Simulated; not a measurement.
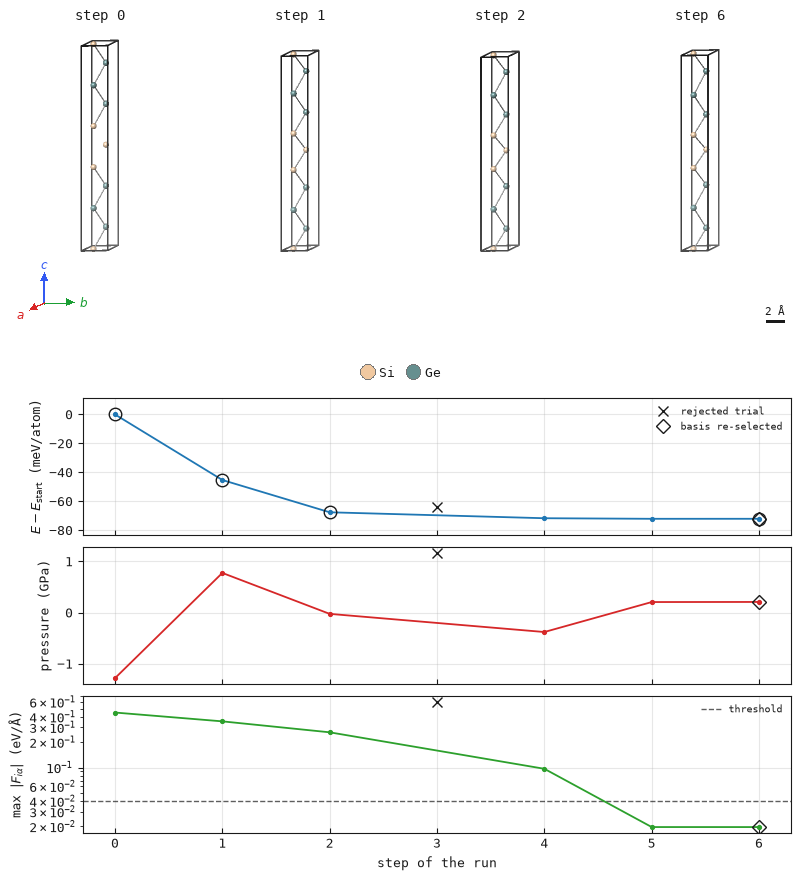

Frames of a relaxation of a crystal of Si2Ge3 (a generated structure, set up in P-6m2) (coarse preliminary run), marked on the history of the run. Style: ball-and-stick. Shown: the cell of the calculation, slightly off an axis.

The calculation used DFT PBE, scalar-relativistic, plane waves, PAW.

The input:
```yaml
crystal:
  lattice:
    - [2.95479298, 0.0, 0.0]
    - [-1.47739649, 2.55892579, 0.0]
    - [0.0, 0.0, 23.34190239]
  atoms:
    - { symbol: Si, position: [0.33333333, 0.66666667, 0.5] }
    - { symbol: Si, position: [0.66666667, 0.33333333, 0.0] }
    - { symbol: Si, position: [0.66666667, 0.33333333, 0.4] }
    - { symbol: Si, position: [0.66666667, 0.33333333, 0.6] }
    - { symbol: Ge, position: [0.33333333, 0.66666667, 0.9] }
    - { symbol: Ge, position: [0.33333333, 0.66666667, 0.1] }
    - { symbol: Ge, position: [0.33333333, 0.66666667, 0.3] }
    - { symbol: Ge, position: [0.33333333, 0.66666667, 0.7] }
    - { symbol: Ge, position: [0.66666667, 0.33333333, 0.2] }
    - { symbol: Ge, position: [0.66666667, 0.33333333, 0.8] }
basis:
  ecutwfc: 420
kpoints:
  mp_grid: { grid: [6, 6, 1] }
hamiltonian:
  xc: pbe
scf:
  occupations: { method: gaussian, width: 0.1 }
  lower_state_search: "off"
output:
  forces: true
  stress: true
  eigenvalues: true
relax:
  adjacent_minimum: "off"
  f_tol: 0.04
  max_steps: 70
  cell: { stress_tol: 0.4 }
```

Command:
```bash
dft run input.yaml --threads 1 --pin off --max-ram 2560MiB --backend cpu --events-out ev --progress --plain --runs-dir out
```

Describe the path.

The energy falls by 72.1 meV per atom in 4 accepted moves (6 points after the start). Largest force component: 0.45 eV/Å at the start, 0.02 eV/Å at the end. The pressure goes from −1.28 to 0.21 GPa. The line search rejected the trial step at point 3 of the run, counted from 0. At 1 point the geometry stayed and the basis and grid were re-selected for the new cell (energy shift of less than 0.05 meV per atom at most each time). The largest moves relative to the cell, 0.44 Å, are those of Ge7 and Ge8. Ge8 goes along −c. Largest moves by element: Ge 0.44 Å, Si 0.34 Å. The drawn cell changes as follows: a = b 2.955 → 3.012 Å (+2.0 %), c 23.342 → 22.263 Å (−4.6 %); the volume changes by −0.9 %. Among the contacts that change: Si1–Si3 2.891 → 2.567 Å, Ge5–Ge10 2.891 → 3.040 Å, Si3–Ge7 2.891 → 2.747 Å, Ge7–Ge9 2.891 → 2.975 Å. Among the angles between lasting bonds that change: Si4–Ge8–Si4 61.5° → 66.5°, Ge7–Si3–Ge7 61.5° → 66.5°, Ge5–Si2–Ge6 107.7° → 103.6°. The space group stays P-6m2 (No. 187). Energy changes below include the shifts from bases selected anew. From step 0 to 1: Ge atoms move most (0.15 Å), volume −1.9 %, energy −45.3 meV per atom. From step 1 to 2: Ge atoms move most (0.18 Å), volume +1.5 %, energy −22.3 meV per atom. From step 2 to 6: Ge atoms move most (0.13 Å), volume −0.4 %, energy −4.5 meV per atom.

The PBE cell relaxation behind this (10 atoms in its input) needed 59 s of wall time on one thread of Intel Xeon at 2.7 GHz, with a peak memory of 0.45 GiB. The host was shared, and the program was a development build.
